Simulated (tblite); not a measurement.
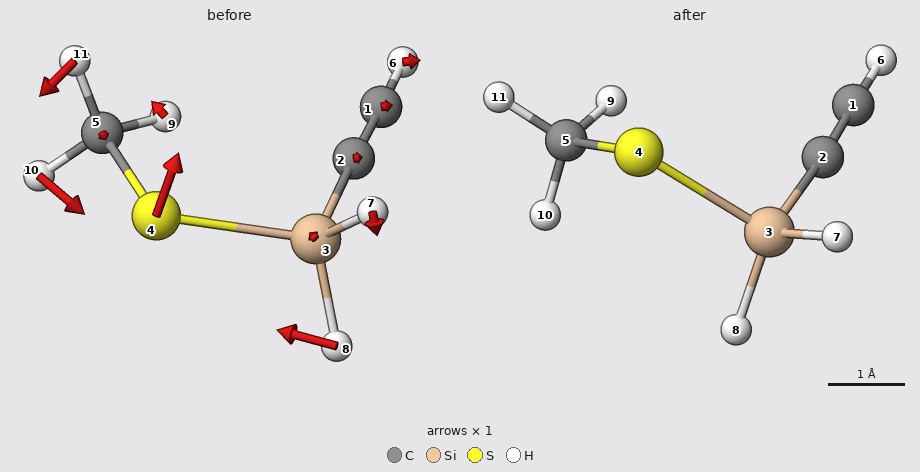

The structure of C₃H₆SSi before (left) and after (right) a relaxation, at one scale. The red arrows give the displacements, at their true length.

The picture is a ball-and-stick view, seen from a free direction.

The calculation used tblite 0.8.0, GFN2-xTB geometry optimisation, gas phase. 

**Summarise the run.**

After 110 geometry steps the energy has fallen by 19.4 kJ/mol. The largest move after the best rigid fit is that of S4, 0.95 Å. Largest moves by element: S 0.95 Å, H 0.87 Å, C 0.16 Å, Si 0.13 Å. Among the contacts that change: C5–H10 1.130 → 1.086 Å, C5–H9 1.116 → 1.086 Å, Si3–H7 1.471 → 1.452 Å, C2–Si3 1.831 → 1.848 Å. Bond angles that change, for instance: Si3–S4–C5 110.6° → 100.0°, H7–Si3–H8 107.8° → 115.6°, S4–C5–H11 113.0° → 106.9°. Among other motions, groups turn about S4–C5 by about 60°, Si3–S4 by about 50°.

The GFN2-xTB geometry optimisation behind this (11 atoms in its input) needed 1.6 s (wall time) on one thread of Intel Xeon at 2.5 GHz, with a peak memory of 0.18 GiB. The host was shared, so the time is rough.
